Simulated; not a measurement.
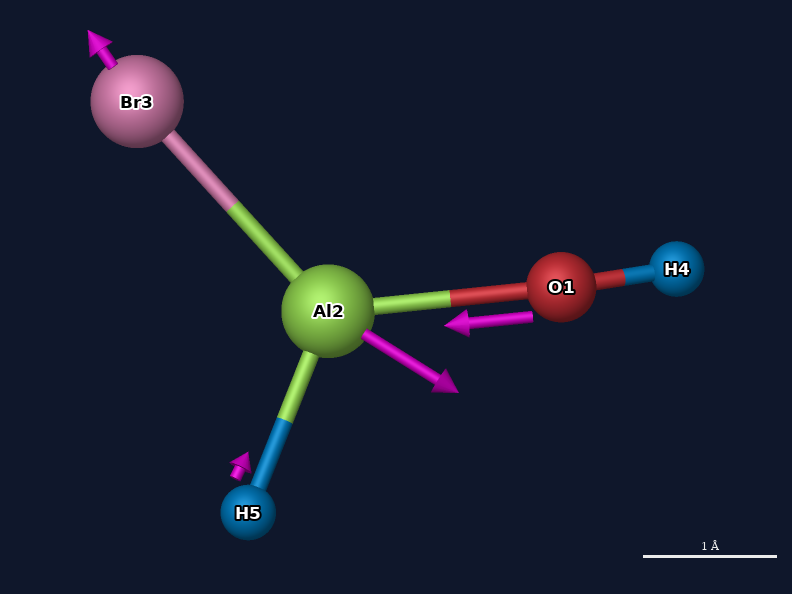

Arrows show the forces on the atoms, 0.2 Å of arrow for 1 eV/Å; forces under a tenth of the largest aren't drawn. Level of theory: BHLYP-D4/def2-TZVPP.

Question: On which atom is the force largest, and how large is it?

Answer: On Al2: 4.25 eV/Å.

Question: Along which bond is the force strongest?

Answer: O1–Al2, now 1.768 Å: the forces pull its atoms together, so a first step downhill shortens it.

List the force components in the frame of the picture (x right, y up, z towards the viewer), in eV/Å.

```json
{"atom": "O1", "Fx": "−3.35", "Fy": "−0.34", "Fz": "0.28"}
{"atom": "Al2", "Fx": "3.60", "Fy": "−2.25", "Fz": "0.23"}
{"atom": "Br3", "Fx": "−0.97", "Fy": "1.41", "Fz": "−0.07"}
{"atom": "H4", "Fx": "0.23", "Fy": "0.16", "Fz": "−0.28"}
{"atom": "H5", "Fx": "0.50", "Fy": "1.02", "Fz": "−0.15"}
```

The BHLYP-D4/def2-TZVPP run behind this (5 atoms in its input) took 1.4 s on 4 threads (processor not recorded). The program was a development build.
